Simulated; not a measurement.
# Structure: 1T-BiTeBr bilayer

1T-BiTeBr bilayer; a = 4.273 Å in the plane. This is the relaxed structure, by PBE with D3(BJ) dispersion.

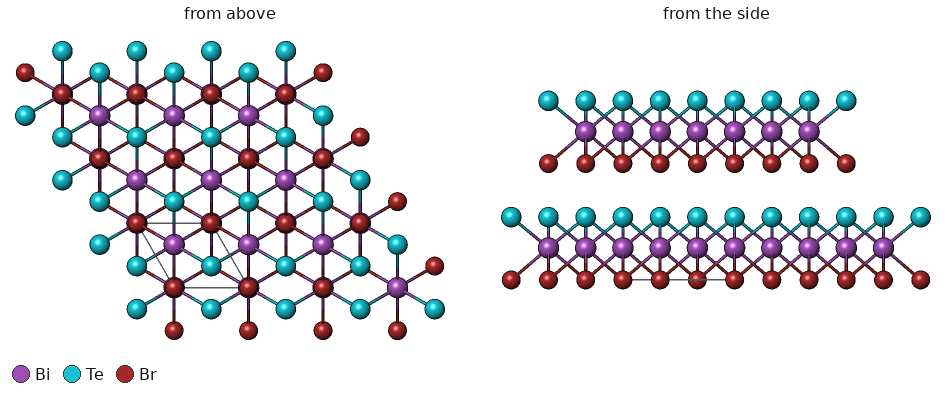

Two layers lie on one another. The gap between them, from the highest nuclei of one to the lowest of the next, measures 3.07 Å, and no bonds cross it. The closest atoms on its two sides are 3.94 Å apart. Around each Bi lie three Te and three Br, at the corners of an octahedron, 3.04–3.07 Å away. Seen from above, the upper and lower neighbours of Bi show at different places, turned by about 60°, which tells the octahedron from a prism.

Cost of the run (cell relaxation, PBE-D3(BJ), BiTeBr, 6 atoms, k-mesh 12×12×1, cutoff 420 eV): 3 min of wall time on 4 threads of Arm Neoverse V1, shared host.
